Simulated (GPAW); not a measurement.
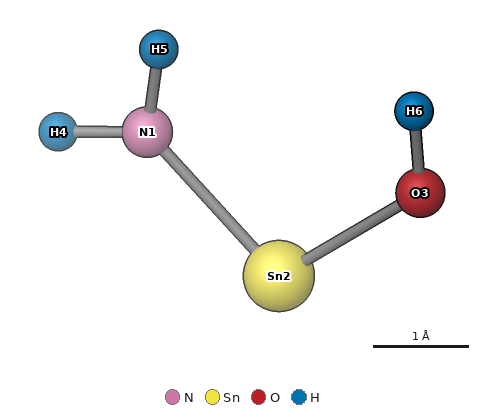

Fig. 1: The structure as given in the input (ball-and-stick view, seen at an oblique angle; atoms are numbered from 1 in the order of the input). Sticks mark near contacts.

**Property calculation of SnNH3O**

System: SnNH3O, SMILES [NH2][Sn][OH].
Method: PBE/real-space grid, RKS, scalar-relativistic datasets (GPAW 26.7.0).

The geometry comes from this level: GFN2-xTB.

Log
```
__  _  _
 | _ |_)|_||  |
 |__||  | ||/\| - 26.7.0

units:  Angstrom and eV
cores:  1
OpenMP: False

Versions:
  Python: 3.12.14
  ASE:    3.29.0
  Numpy:  2.5.5
  Scipy:  1.18.1
  Libxc:  7.0.0

        _gpaw.cpython-312-aarch64-linux-gnu.so

Input parameters:
  mode=FD(),
  h=0.18,
  maxiter=150,
  xc=XC(name='PBE')

Diagonalizing LCAO Hamiltonian
Converting LCAO to fd mode
        .----------------------------.
       /|                            |
      / |                            |
     /  |                            |
    /   |                            |
   /    |                            |
  /     |                            |
 *      |                            |
 |      |             H              |
 |      |             O              |
 |      |                            |
 |      |        H                   |
 |      |        N  Sn               |
 |      |       H                    |
 |      |                            |
 |      .----------------------------.
 |     /                            /
 |    /                            /
 |   /                            /
 |  /                            /
 | /                            /
 |/                            /
 *----------------------------*

Atoms  # Å, Bohr magnetons
|   | symbol |        x |        y |        z |    initial magnetic moments |
|---|--------|----------|----------|----------|-----------------------------|
| 0 |      N | 5.120800 | 5.788500 | 5.282800 | ( 0.0000,  0.0000,  0.0000) |
| 1 |     Sn | 6.589400 | 4.500000 | 5.940000 | ( 0.0000,  0.0000,  0.0000) |
| 2 |      O | 7.234500 | 5.619500 | 7.512600 | ( 0.0000,  0.0000,  0.0000) |
| 3 |      H | 4.500000 | 5.639000 | 4.500000 | ( 0.0000,  0.0000,  0.0000) |
| 4 |      H | 4.871900 | 6.678900 | 5.692900 | ( 0.0000,  0.0000,  0.0000) |
| 5 |      H | 6.870500 | 6.468500 | 7.751400 | ( 0.0000,  0.0000,  0.0000) |

Unit cell  # Å
| periodic |         x |         y |         z |   lengths |    angles |
|----------|-----------|-----------|-----------|-----------|-----------|
|       no | 11.734500 |  0.000000 |  0.000000 | 11.734500 | 90.000000 |
|       no |  0.000000 | 11.178900 |  0.000000 | 11.178900 | 90.000000 |
|       no |  0.000000 |  0.000000 | 12.251400 | 12.251400 | 90.000000 |

Number of symmetries: 1
Symmetry operations  # r_c * U_cc + t_c -> r_c
|   | kind |            matrix            |
|---|------|------------------------------|
| 0 |  E   |  1, 0, 0,  0, 1, 0,  0, 0, 1 |

BZ-sampling:
  Number of BZ points: 1
  Number of IBZ points: 1

  Monkhorst-Pack size: [1, 1, 1]
  Monkhorst-Pack shift: [0, 0, 0]

K-points  # in reciprocal-cell coordinates
|   |                                coordinates |     weight |
|---|--------------------------------------------|------------|
| 0 | (  0.00000000,   0.00000000,   0.00000000) | 1.00000000 |

Uniform wave function grid shape: (np.int64(63), np.int64(63), np.int64(67))
Spin-components: 1 (collinear spins)
Bands:           20
Projectors:      25
Spin-degeneracy: 2
Datatype:        float64

  Storage: CPU
  Wave functions: 42_547_680 bytes (42_547_680 per core)

Parallelization:
  kpt:    1
  domain: 1
  band:   1

Density:
  Valence electrons: 28.0
  Components: 1
  Grid points: [64 64 68]
  Charge: 0.0  # |e|

Potential:
  Grid points: [64 64 68]

species:
  N:
    name:    Nitrogen
    Z:       7.0
    valence: 5
    core:    2
    charge:  0.0  # [|e|]
    file:    N.PBE.gz
    compensation charges:
      type: gauss
      rc: 0.18  # [Å]
      lmax: 2
    cutoffs:
      filter: 1.11  # [Å]
      core: 0.96  # [Å]
    projectors
    | kind |    occ | energy [eV] | rcut [Å] |
    |------|--------|-------------|----------|
    |   2s |  2.000 |     -18.583 |    0.603 |
    |   2p |  3.000 |      -7.089 |    0.529 |
    |    s |        |       8.629 |    0.603 |
    |    p |        |      20.123 |    0.529 |
    |    d |        |       0.000 |    0.577 |

    Using partial waves for N as LCAO basis

  Sn:
    name:    Tin
    Z:       50.0
    valence: 14
    core:    36
    charge:  0.0  # [|e|]
    file:    Sn.PBE.gz
    compensation charges:
      type: gauss
      rc: 0.38  # [Å]
      lmax: 2
    cutoffs:
      filter: 2.23  # [Å]
      core: 2.35  # [Å]
    projectors
    | kind |    occ | energy [eV] | rcut [Å] |
    |------|--------|-------------|----------|
    |   5s |  2.000 |     -10.538 |    1.201 |
    |   5p |  2.000 |      -3.696 |    1.270 |
    |   4d | 10.000 |     -25.845 |    1.185 |
    |    s |        |      16.674 |    1.201 |
    |    p |        |      23.515 |    1.270 |
    |    d |        |       1.367 |    1.185 |

    Using partial waves for Sn as LCAO basis

  O:
    name:    Oxygen
    Z:       8.0
    valence: 6
    core:    2
    charge:  0.0  # [|e|]
    file:    O.PBE.gz
    compensation charges:
      type: gauss
      rc: 0.21  # [Å]
      lmax: 2
    cutoffs:
      filter: 1.17  # [Å]
      core: 0.83  # [Å]
    projectors
    | kind |    occ | energy [eV] | rcut [Å] |
    |------|--------|-------------|----------|
    |   2s |  2.000 |     -23.961 |    0.688 |
    |   2p |  4.000 |      -9.029 |    0.598 |
    |    s |        |       3.251 |    0.688 |
    |    p |        |      18.182 |    0.598 |
    |    d |        |       0.000 |    0.619 |

    Using partial waves for O as LCAO basis

  H:
    name:    Hydrogen
    Z:       1.0
    valence: 1
    core:    0
    charge:  0.0  # [|e|]
    file:    H.PBE.gz
    compensation charges:
      type: gauss
      rc: 0.15  # [Å]
      lmax: 2
    cutoffs:
      filter: 0.85  # [Å]
      core: 0.53  # [Å]
    projectors
    | kind |    occ | energy [eV] | rcut [Å] |
    |------|--------|-------------|----------|
    |   1s |  1.000 |      -6.494 |    0.476 |
    |    s |        |      20.717 |    0.476 |
    |    p |        |       0.000 |    0.476 |

    Using partial waves for H as LCAO basis

Reference energy: -171570.737599  # eV

eigensolver:
  PPCG
  Converge bands: occupied
  niter=2

density mixing:
  MSR1-Mixer
  Pratt-step length: 0.05
  Maximum mixing coefficient: 0.75
  Old densities: 10
  SVD Regularization: 0.005
  Good broyden scale: 1.0
  Trust region scale: 1.0
  Backstep threshold: 4.0
  History deletion threshold: 6.0
  Fourier metric: weight=20.0, sigma=0.015

occupation numbers:
  # Zero width

FastPoissonSolver using
    Stencil: 6*3+1=19 point O(h^6) finite-difference Laplacian
    FFT axes: []
    FST axes: [np.int64(0), np.int64(1), np.int64(2)]

xc functional:
  name: PBE with 2 nearest neighbor stencil
interpolation: tri-quintic # 5. degree polynomial

Initialization done in: 2.171 s

convergence criteria:
- Maximum [total energy] change in last 3 cyles: 0.0005 eV / valence electron
- Maximum integral of absolute [dens]ity change: 0.0001 electrons / valence electron
- Maximum integral of absolute [eigenst]ate change: 4e-08 eV^2 / valence electron
maximum number of iterations: 150

SCF iterations
|iter     |     time |      energy | eigst |  dens |
|---------|----------|-------------|-------|-------|
|iter:   1| 00:00:04 |  -35.849877 | +0.92 |       |
|iter:   2| 00:00:05 |  -34.377045 | -0.17 | -0.77 |
|iter:   3| 00:00:07 |  -30.363618 | +0.34 | -0.82 |
|iter:   4| 00:00:09 |  -30.258653 | -0.17 | -1.33 |
|iter:   5| 00:00:11 |  -30.249838 | -0.98 | -1.58 |
|iter:   6| 00:00:12 |  -30.229957 | -1.41 | -2.03 |
|iter:   7| 00:00:14 |  -30.229714 | -2.42 | -2.62 |
|iter:   8| 00:00:16 |  -30.229734c| -3.36 | -2.88 |
|iter:   9| 00:00:17 |  -30.229739c| -4.35 | -3.45 |
|iter:  10| 00:00:19 |  -30.229740c| -5.03 | -4.02c|
|iter:  11| 00:00:21 |  -30.229740c| -5.74 | -4.56c|
|iter:  12| 00:00:23 |  -30.229740c| -6.22 | -5.00c|
|iter:  13| 00:00:24 |  -30.229740c| -6.74 | -5.44c|
|iter:  14| 00:00:26 |  -30.229740c| -7.15 | -5.80c|
|iter:  15| 00:00:27 |  -30.229740c| -7.44c| -6.15c|

Converged in 15 steps
SCF loop duration: 24.679 s (1.645 s/step)
Energy contributions relative to reference atoms: (reference = -171570.737599)

Energy contributions:
  Kinetic:          34.780523
  Coulomb:         -38.460537
  Zero:              0.816836
  External:          0.000000
  Xc:              -27.366562
  Entropy:           0.000000
  Spinorbit:         0.000000
  ----------------------------
  Free energy:     -30.229740
  Extrapolated:    -30.229740

dipole moment: (-0.312550, 0.039523, -0.307529)  # |e|*Ang

Fermi level: -4.183
Eigenvalues  # (at kpt = [0.000, 0.000, 0.000])
| band index |      eig [eV] | occ [0-2] |
|------------|---------------|-----------|
|          0 |       -25.730 |     2.000 |
|        ... |               |           |
|          6 |       -20.299 |     2.000 |
|          7 |       -12.298 |     2.000 |
|          8 |       -11.462 |     2.000 |
|          9 |       -10.341 |     2.000 |
|         10 |        -7.245 |     2.000 |
|         11 |        -6.951 |     2.000 |
|         12 |        -6.491 |     2.000 |
|         13 |        -5.942 |     2.000 |
|         14 |        -2.424 |     0.000 |
|         15 |        -1.039 |     0.000 |
|         16 |        -0.796 |     0.000 |
|         17 |         0.442 |     0.000 |
|         18 |         0.653 |     0.000 |
|         19 |         0.974 |     0.000 |

Gap: 3.518 eV
Transition (v -> c):
  (s=0, k=0, n=13, [0.00, 0.00, 0.00]) -> (s=0, k=0, n=14, [0.00, 0.00, 0.00])
No difference between direct/indirect transitions
vacuum-level: 0.000  # V
Energy                  -30.22974 eV

Forces  # eV/Ang
|        x |        y |        z |
|----------|----------|----------|
|  0.27266 | -0.17318 |  0.12202 |  # N    0
| -0.13784 |  0.60668 |  0.28334 |  # Sn   1
|  0.40577 | -1.16184 | -0.39859 |  # O    2
| -0.09320 | -0.31194 | -0.35391 |  # H    3
|  0.10263 |  0.28554 |  0.32136 |  # H    4
| -0.49297 |  0.76544 |  0.01733 |  # H    5

Force computation time: 0.114  # s
Forces (eV/Ang)
N     0.2727   -0.1732    0.1220
Sn   -0.1378    0.6067    0.2833
O     0.4058   -1.1618   -0.3986
H    -0.0932   -0.3119   -0.3539
H     0.1026    0.2855    0.3214
H    -0.4930    0.7654    0.0173
Dipole: 2.115 D
HOMO = -5.942 eV
LUMO: -2.424 eV
Gap = 3.518 eV
```

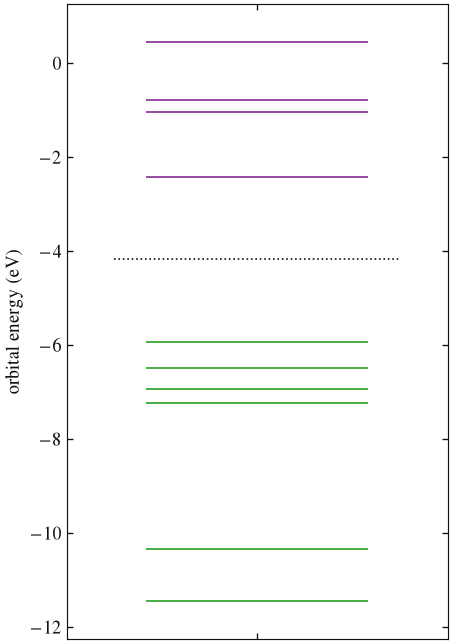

Fig. 2: Orbital energies near the frontier; the dotted line parts filled from empty levels, and levels within 0.02 eV of each other stand side by side. Highest filled −5.94 eV, lowest empty −2.42 eV, 3.52 eV apart.

This output came from the following input.

The input (run.py)
```python
import numpy as np
from ase.io import read
from ase.units import Debye
from gpaw import GPAW

# Atomic positions
atoms = read('gs.sdf')
atoms.center(vacuum=4.5)

# DFT calculator
dft = GPAW(mode='fd', h=0.18, xc='PBE', maxiter=150, txt='-')
atoms.calc = dft

energy = atoms.get_potential_energy()
print(f'Energy                  {energy:.5f} eV')
forces = atoms.get_forces()
print('Forces (eV/Ang)')
for symbol, f in zip(atoms.symbols, forces):
    print(f'{symbol:2} {f[0]:9.4f} {f[1]:9.4f} {f[2]:9.4f}')
dipole = atoms.get_dipole_moment() / Debye
print(f'Dipole: {np.linalg.norm(dipole):.3f} D')
homo, lumo = dft.get_homo_lumo()
print(f'HOMO = {homo:.3f} eV')
print(f'LUMO: {lumo:.3f} eV')
print(f'Gap = {lumo - homo:.3f} eV')
```

File gs.sdf
```

     RDKit          3D

  6  5  0  0  0  0  0  0  0  0999 V2000
   -0.7437    0.0061   -0.8305 N   0  0  0  0  0  0  0  0  0  0  0  0
    0.7249   -1.2824   -0.1733 Sn  0  0  0  0  0  3  0  0  0  0  0  0
    1.3700   -0.1629    1.3993 O   0  0  0  0  0  0  0  0  0  0  0  0
   -1.3645   -0.1434   -1.6133 H   0  0  0  0  0  0  0  0  0  0  0  0
   -0.9926    0.8965   -0.4204 H   0  0  0  0  0  0  0  0  0  0  0  0
    1.0060    0.6861    1.6381 H   0  0  0  0  0  0  0  0  0  0  0  0
  2  1  1  0
  3  2  2  0
  4  1  1  0
  5  1  1  0
  6  3  1  0
M  CHG  2   2  -1   3   1
M  END
$$$$
```

Run as:
```bash
OMP_NUM_THREADS=1 python run.py
```

Key numbers

```json
{"quantity": "outcome", "value": "converged"}
{"quantity": "energy relative to the program's reference atoms", "value": "−30.2297 eV"}
{"quantity": "largest force", "value": "1.294 eV/Å"}
{"quantity": "HOMO", "value": "−5.94 eV"}
{"quantity": "LUMO", "value": "−2.42 eV"}
{"quantity": "dipole moment", "value": "2.11 D"}
{"quantity": "hardware", "value": "1 thread of Arm Neoverse V1, 24 GiB of memory available, shared host"}
{"quantity": "wall time", "value": "28 s"}
{"quantity": "peak memory", "value": "0.82 GiB"}
```
